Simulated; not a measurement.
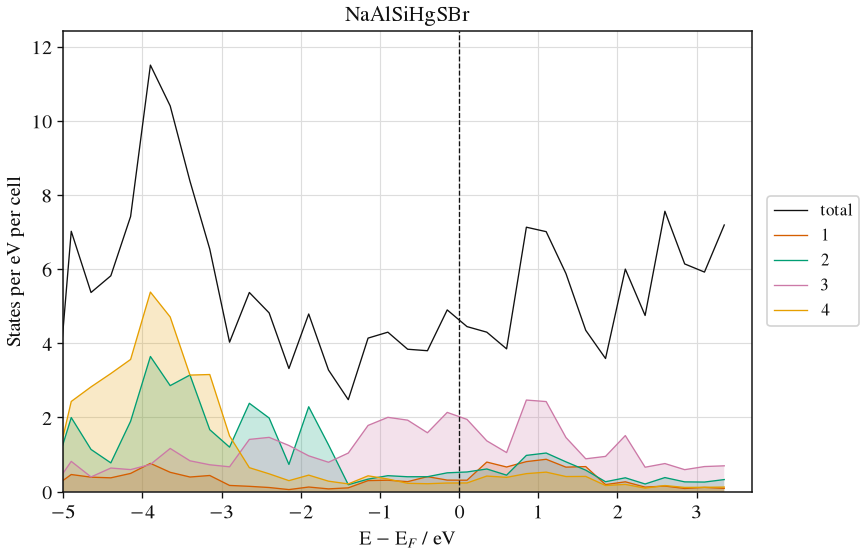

Density of states. Energies are counted from the Fermi level. The partial curves are projected on Löwdin-orthogonalised atomic shells; they sum to less than the total at higher energies, where shells without a projector contribute.

The material is NaAlSiHgSBr (interface cell), 12 atoms in the cell; a = 4.29 Å, b = 8.67 Å, c = 10.21 Å, α = 90.53°, β = 91.84°, γ = 88.04°.

Method: DFT with RPBE, PAW plane waves, no spin polarisation, 4×2×2 k mesh.

Q: Assign each number in the legend. The candidates: Br, Hg, S, Si.

A: 1 is Hg; 2 is S; 3 is Si; 4 is Br.

Q: Metal or insulator, and how many states lie at the Fermi level?

A: It is a metal. The density of states at the Fermi level is about 4.7 per eV and cell (mean within 0.25 eV), or 0.39 per atom.

The atoms aren't at rest in this cell (largest force 12.5 eV/Å), so the relaxed material can differ. Spin-orbit coupling is left out, which matters for Hg.

The run behind this (12 atoms in its input) took 62 s on 2 threads (processor not recorded). The program was a development build.
